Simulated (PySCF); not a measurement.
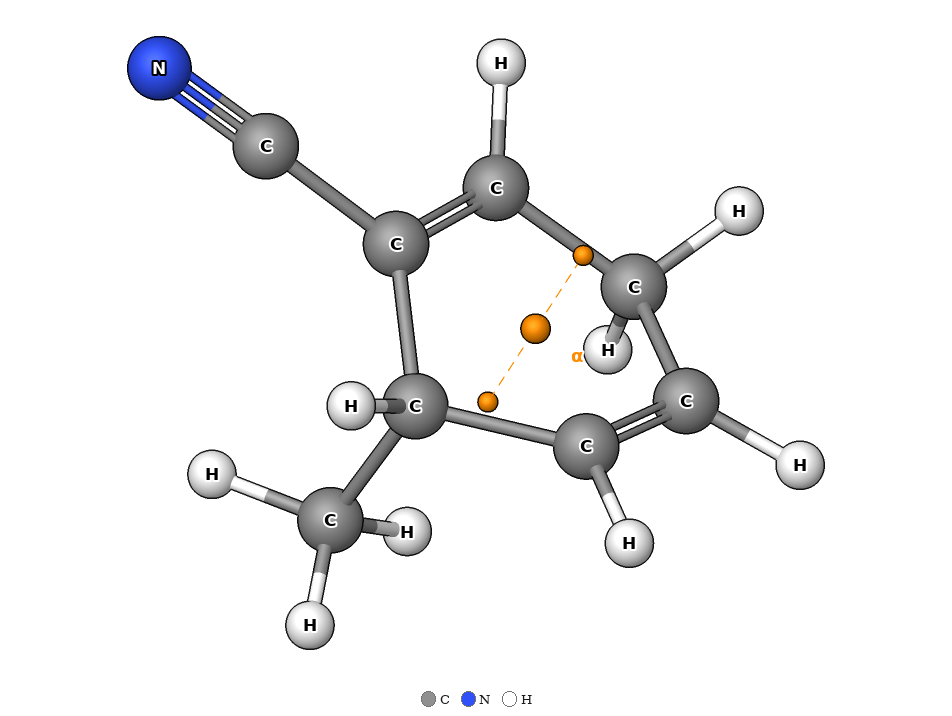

The small points mark where nucleus-independent chemical shifts (NICS) were computed: at the centre of each lettered ring and 1 Å above and below it. Geometry: a frame of a GFN2-xTB molecular-dynamics simulation, not a minimum. Method: GIAO PBE0/pcSseg-1 NMR shielding, non-relativistic, gas phase (PySCF 2.14.0).

Give NICS(0), NICS(1) and the out-of-plane component NICS(1)zz for each ring (means of the two sides).

```
ring  members  NICS(0)  NICS(1)  NICS(1)zz
   α       C6     −0.3     −2.4       −2.4
```

Values in ppm.

**What do the values say about the ring currents?**

Ring α: weak, as in a non-aromatic ring. NICS is one index among several.

The PBE0/pcSseg-1 NMR shielding run behind this (18 atoms in its input) took 25 s of wall time on one thread of Arm Neoverse V2, with a peak memory of 0.93 GiB. The host was shared with other jobs, which can slow a run.
